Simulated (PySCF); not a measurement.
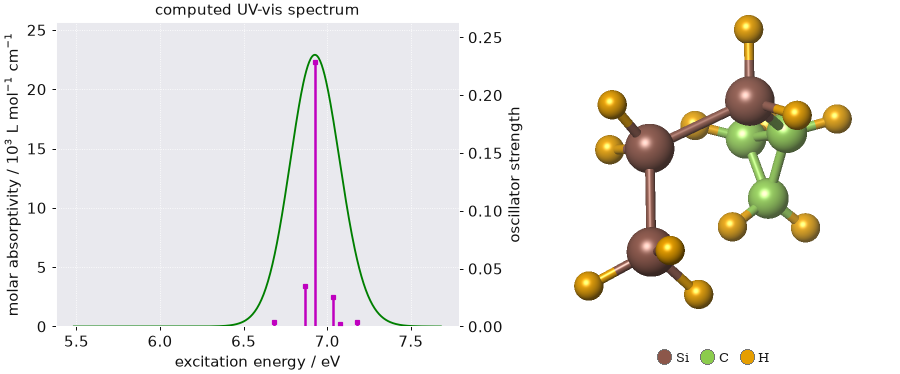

Computed absorption of C₃H₁₂Si₃, SMILES [SiH3][SiH2][SiH2]C1CC1. Vertical TDDFT excitations, PBE0/def2-SVPD in PySCF 2.14.0, at a GFN2-xTB geometry (no frequency check), gas phase. Only the first 6 singlet excitations are included; each is broadened by a Gaussian of 1/e half-width 0.20 eV. Sticks give oscillator strengths (right axis).

Where is the lowest singlet, and is it bright?

S1 lies at 6.68 eV (185 nm) with f = 0.003, mainly HOMO → LUMO+1 (84 %); it is dark or nearly so.

Does any vertical transition fall in the visible?

No singlet lies below 3.1 eV (beyond 400 nm), so at this level no vertical transition falls in the visible.

Note: the tight-binding geometry is rougher than a DFT one and adds to the error; one conformer of a flexible molecule; core orbitals are frozen in the response.

Run time: the TDDFT PBE0/def2-SVPD run behind this (18 atoms in its input) needed 39 s (wall time) on one thread of Intel Xeon Platinum 8488C, with a peak memory of 0.91 GiB. The host was shared with other jobs.
